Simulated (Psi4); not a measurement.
# C3H3N (SMILES [H]/N=C\C#C) at TPSS/def2-SVPD

What is the vertical ionisation energy of C3H3N at TPSS/def2-SVPD? Input form: a QCSchema input.

The results are computed with Psi4 1.11.

2 further runs of the same task are left out: 2 set aside as unsound or not needed.

## 1. The molecule

C3H3N: 7 atoms, total charge 0, spin state singlet. SMILES: `[H]/N=C\C#C`. The shape is that of a PBE0-D4/def2-TZVP optimisation.

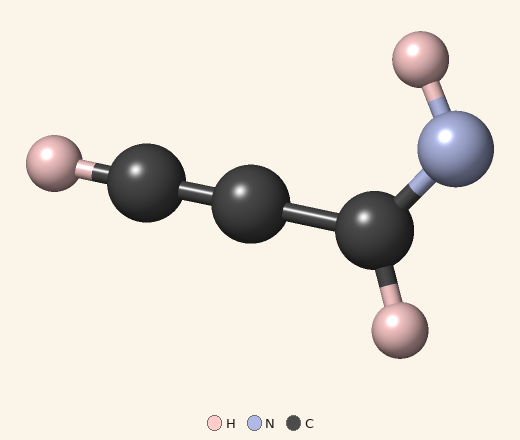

The structure, seen from a chosen angle (hydrogen pink, nitrogen light blue, carbon dark grey).

## 2. Energy and gradient at TPSS/def2-SVPD

Input file input.json:

```json
{
  "schema_name": "qcschema_input",
  "schema_version": 1,
  "molecule": {
    "schema_name": "qcschema_molecule",
    "schema_version": 2,
    "symbols": ["H", "N", "C", "C", "C", "H", "H"],
    "geometry": [0.08122043, -3.63135441, 0.52305729, 1.08067768, -2.6737357, 1.86789979, 0.98343237, -0.31237173, 1.46317714, -0.32248176, 0.90003876, -0.56884536, -1.41421434, 1.9368181, -2.27022248, 1.9775417, 0.93934506, 2.76774957, -2.38615718, 2.84125992, -3.78279706],
    "molecular_charge": 0,
    "molecular_multiplicity": 1,
    "fix_symmetry": "c1"
  },
  "driver": "gradient",
  "model": {
    "method": "tpss",
    "basis": "def2-SVPD"
  },
  "keywords": {
    "reference": "rks",
    "puream": true,
    "e_convergence": 1e-09,
    "d_convergence": 1e-08,
    "scf_type": "pk",
    "dft_radial_points": 99,
    "dft_spherical_points": 590
  }
}
```

Command:

```bash
psi4 --qcschema input.json -n 1 --memory 2200MB
```

stdout:

```text
[...]
  Running in c1 symmetry.
[...]
  Nuclear repulsion =   90.646063328634895
[...]
  Multiplicity = 1
[...]
  Nalpha       = 14
  Nbeta        = 14
[...]
    Number of basis functions: 104
[...]
   @RKS iter   1:  -170.39104231066645   -2.53740e-01   7.03641e-03 DIIS/ADIIS
[...]
   @RKS iter  12:  -170.68953851572431   -3.12639e-12   2.81335e-09 DIIS
[...]
    Orbital Energies [Eh]
    ---------------------
    Doubly Occupied:
       1A    -14.120688     2A    -10.073763     3A    -10.027658
       4A    -10.023167     5A     -0.855420     6A     -0.714026
       7A     -0.609453     8A     -0.519691     9A     -0.478927
      10A     -0.414206    11A     -0.345797    12A     -0.277637
      13A     -0.263332    14A     -0.246412
[...]
  @RKS Final Energy:  -170.68953851572431
   => Energetics <=
    Nuclear Repulsion Energy =             90.6460633286348951
    One-Electron Energy =                -408.1181173314084276
    Two-Electron Energy =                 170.9883535263974750
    DFT Exchange-Correlation Energy =     -24.2058380393482686
    Empirical Dispersion Energy =           0.0000000000000000
    VV10 Nonlocal Energy =                  0.0000000000000000
    Total Energy =                       -170.6895385157243084
[...]
 Multipole Moments:
 ------------------------------------------------------------------------------------
     Multipole            Electronic (a.u.)      Nuclear  (a.u.)        Total (a.u.)
 ------------------------------------------------------------------------------------
 L = 1.  Multiply by 2.5417464519 to convert [e a0] to [Debye]
 Dipole X            :         -0.0556770           -0.3256763           -0.3813533
 Dipole Y            :          0.2452214            0.2743082            0.5195296
 Dipole Z            :         -0.1083558           -0.5034779           -0.6118336
 Magnitude           :                                                    0.8886403
[...]
  -Total Gradient:
     Atom            X                  Y                   Z
    ------   -----------------  -----------------  -----------------
       1        0.003559315133     0.005247996444     0.004588843996
       2       -0.004441269347     0.019831814035    -0.008663390285
       3        0.001178926963    -0.016205421535     0.003504025615
       4       -0.015261626574     0.013382703374    -0.023655391164
       5        0.014951431567    -0.014410243902     0.023323174576
       6       -0.003707166804    -0.004539579570    -0.004870237023
       7        0.003720669727    -0.003304850563     0.005773110790
[...]
```

The result, in JSON:

```text
{
 "driver": "gradient",
 "model": {
  "method": "tpss",
  "basis": "def2-SVPD"
 },
 "success": true,
 "return_result": [0.00355931513295768, 0.005247996443775216, 0.004588843995543157, -0.00444126934733155, 0.019831814035427997, -0.008663390285046785, 0.0011789269633002142, -0.01620542153493046, 0.0035040256146338378, -0.015261626574439788, 0.013382703373535058, -0.023655391163653144, 0.014951431566961744, -0.014410243902368287, 0.023323174576040846, -0.0037071668039494743, -0.004539579570342567, -0.004870237023178098, 0.0037206697269626526, -0.0033048505631997627, 0.00577311079003795],
 "properties": {
  "calcinfo_nbasis": 104,
  "calcinfo_nmo": 104,
  "calcinfo_nalpha": 14,
  "calcinfo_nbeta": 14,
  "calcinfo_natom": 7,
  "nuclear_repulsion_energy": 90.6460633286349,
  "return_energy": -170.6895385157243,
  "return_gradient": [0.00355931513295768, 0.005247996443775216, 0.004588843995543157, -0.00444126934733155, 0.019831814035427997, -0.008663390285046785, 0.0011789269633002142, -0.01620542153493046, 0.0035040256146338378, -0.015261626574439788, 0.013382703373535058, -0.023655391163653144, 0.014951431566961744, -0.014410243902368287, 0.023323174576040846, -0.0037071668039494743, -0.004539579570342567, -0.004870237023178098, 0.0037206697269626526, -0.0033048505631997627, 0.00577311079003795],
  "scf_one_electron_energy": -408.1181173314084,
  "scf_two_electron_energy": 170.98835352639747,
  "scf_xc_energy": -24.20583803934827,
  "scf_dipole_moment": [-0.3813532589161126, 0.5195295599185972, -0.6118336044285075],
  "scf_total_energy": -170.6895385157243,
  "scf_total_gradient": [0.00355931513295768, 0.005247996443775216, 0.004588843995543157, -0.00444126934733155, 0.019831814035427997, -0.008663390285046785, 0.0011789269633002142, -0.01620542153493046, 0.0035040256146338378, -0.015261626574439788, 0.013382703373535058, -0.023655391163653144, 0.014951431566961744, -0.014410243902368287, 0.023323174576040846, -0.0037071668039494743, -0.004539579570342567, -0.004870237023178098, 0.0037206697269626526, -0.0033048505631997627, 0.00577311079003795],
  "scf_iterations": 12
 }
}
```

Run time: 40 s. Hardware: 1 thread of Intel Xeon 6975P-C (Granite Rapids), shared host; peak memory 1.1 GiB.

## 3. The doublet cation: a single-point energy at UTPSS/def2-SVPD

Input file c3h3n.json:

```json
{
 "schema_name": "qcschema_input",
 "schema_version": 1,
 "molecule": {
  "schema_name": "qcschema_molecule",
  "schema_version": 2,
  "symbols": ["H", "N", "C", "C", "C", "H", "H"],
  "geometry": [0.08122043, -3.63135441, 0.52305729, 1.08067768, -2.6737357, 1.86789979, 0.98343237, -0.31237173, 1.46317714, -0.32248176, 0.90003876, -0.56884536, -1.41421434, 1.9368181, -2.27022248, 1.9775417, 0.93934506, 2.76774957, -2.38615718, 2.84125992, -3.78279706],
  "molecular_charge": 1,
  "molecular_multiplicity": 2,
  "fix_symmetry": "c1"
 },
 "driver": "energy",
 "model": {
  "method": "tpss",
  "basis": "def2-SVPD"
 },
 "keywords": {
  "reference": "uks",
  "puream": true,
  "e_convergence": 1e-09,
  "d_convergence": 1e-08,
  "scf_type": "pk",
  "dft_radial_points": 99,
  "dft_spherical_points": 590,
  "maxiter": 100
 }
}
```

Command:

```bash
psi4 --qcschema c3h3n.json -n 1 --memory 2200MB
```

stdout:

```text
[...]
  Running in c1 symmetry.
[...]
  Nuclear repulsion =   90.646063328634895
[...]
  Multiplicity = 2
[...]
  Nalpha       = 14
  Nbeta        = 13
[...]
    Number of basis functions: 104
[...]
   @UKS iter   1:  -170.11711809058028    2.01844e-02   5.41093e-03 ADIIS/DIIS
[...]
   @UKS iter  18:  -170.31651571793728   -8.18545e-12   8.76114e-09 DIIS
[...]
   @S^2 Observed:                7.578631290E-01
[...]
    Orbital Energies [Eh]
    ---------------------
    Alpha Occupied:
       1A    -14.452397     2A    -10.346929     3A    -10.296865
       4A    -10.289432     5A     -1.151650     6A     -0.978648
       7A     -0.873857     8A     -0.787709     9A     -0.724787
      10A     -0.690711    11A     -0.613428    12A     -0.579538
      13A     -0.533663    14A     -0.523028
    Alpha Virtual:
      15A     -0.349647    16A     -0.258704    17A     -0.181444
      18A     -0.171089    19A     -0.135203    20A     -0.116382
      21A     -0.095609    22A     -0.075789    23A     -0.038573
      24A     -0.028975    25A     -0.018718    26A     -0.014937
[...]
  @UKS Final Energy:  -170.31651571793728
   => Energetics <=
    Nuclear Repulsion Energy =             90.6460633286348951
    One-Electron Energy =                -400.5545677065533141
    Two-Electron Energy =                 163.4687018712742770
    DFT Exchange-Correlation Energy =     -23.8767132112931471
    Empirical Dispersion Energy =           0.0000000000000000
    VV10 Nonlocal Energy =                  0.0000000000000000
    Total Energy =                       -170.3165157179372784
[...]
 Multipole Moments:
 ------------------------------------------------------------------------------------
     Multipole            Electronic (a.u.)      Nuclear  (a.u.)        Total (a.u.)
 ------------------------------------------------------------------------------------
 L = 1.  Multiply by 2.5417464519 to convert [e a0] to [Debye]
 Dipole X            :          0.0534717           -0.3256763           -0.2722046
 Dipole Y            :         -0.1766449            0.2743082            0.0976633
 Dipole Z            :          0.0972652           -0.5034779           -0.4062126
 Magnitude           :                                                    0.4986403
[...]
```

The result, in JSON:

```text
{
 "driver": "energy",
 "model": {
  "method": "tpss",
  "basis": "def2-SVPD"
 },
 "success": true,
 "return_result": -170.31651571793728,
 "properties": {
  "calcinfo_nbasis": 104,
  "calcinfo_nmo": 104,
  "calcinfo_nalpha": 14,
  "calcinfo_nbeta": 13,
  "calcinfo_natom": 7,
  "nuclear_repulsion_energy": 90.6460633286349,
  "return_energy": -170.31651571793728,
  "scf_one_electron_energy": -400.5545677065533,
  "scf_two_electron_energy": 163.46870187127428,
  "scf_xc_energy": -23.876713211293147,
  "scf_dipole_moment": [-0.2722046265472414, 0.09766334316420511, -0.4062126101309149],
  "scf_total_energy": -170.31651571793728,
  "scf_iterations": 18
 }
}
```

It took 79 s on 1 thread of Intel Xeon 6975P-C (Granite Rapids), shared host; peak memory 1.1 GiB.

## 4. Results

At TPSS/def2-SVPD:

```
                                          quantity          value
                       singlet C3H3N: total energy  -170.68954 Eh
                      singlet C3H3N: dipole moment         2.26 D
                        singlet C3H3N: HOMO energy       -6.71 eV
                        singlet C3H3N: LUMO energy       -2.43 eV
                      singlet C3H3N: HOMO–LUMO gap        4.27 eV
           singlet C3H3N: largest force on an atom     1.606 eV/Å
                      doublet cation: total energy  -170.31652 Eh
doublet cation: HOMO energy (highest over α and β)      -14.00 eV
 doublet cation: LUMO energy (lowest over α and β)      -13.50 eV
                              doublet cation: ⟨S²⟩          0.758
vertical ionisation energy (to the doublet cation)      10.150 eV
```

In words: The vertical ionisation energy comes to 10.15 eV (979 kJ/mol). The largest force (singlet C3H3N) is 1.61 eV/Å: the shape isn't a stationary point for this species at this level. The negative HOMO energy of the first species, 6.71 eV, lies 3.45 eV below that difference.
